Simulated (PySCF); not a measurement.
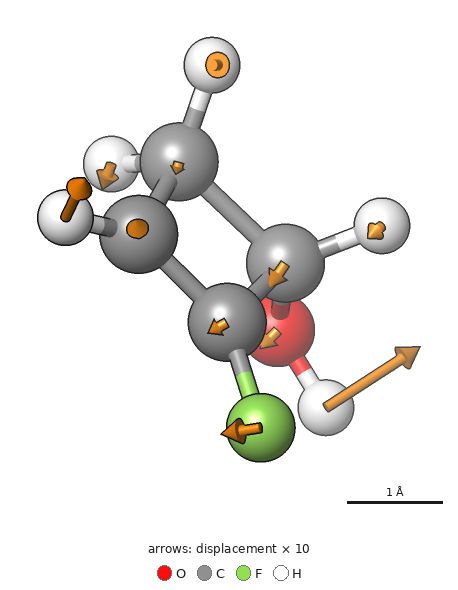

A relaxation of C$_{4}$H$_{5}$FO. The starting structure is drawn; orange arrows show the displacements, magnified 10 times. The two geometries are superimposed by the best rigid fit.

Style: ball-and-stick. Shown from a free direction.

The start comes from GFN2-xTB.

Theory: PBE0-D3(BJ)/def2-SVP geometry optimisation, gas phase (PySCF). 

**Atoms of which element are displaced furthest, and by how much?**

Hydrogen: up to 0.13 Å, against 0.05 Å for fluorine.

**What happened in the run?**

After 8 geometry steps the energy has fallen by 0.036 eV. Largest force component: 0.75 eV/Å at the start, 0.017 eV/Å at the end. The atom that moves furthest after the best rigid fit is an H atom (0.13 Å). By element the largest moves are H 0.13 Å, F 0.05 Å, C 0.03 Å, O 0.03 Å. Some distances before and after: C–F 1.339 → 1.320 Å, C–H 1.072 → 1.090 Å, C–H 1.087 → 1.102 Å, C–C 1.325 → 1.335 Å. The run took about 30 core-seconds on a shared host.
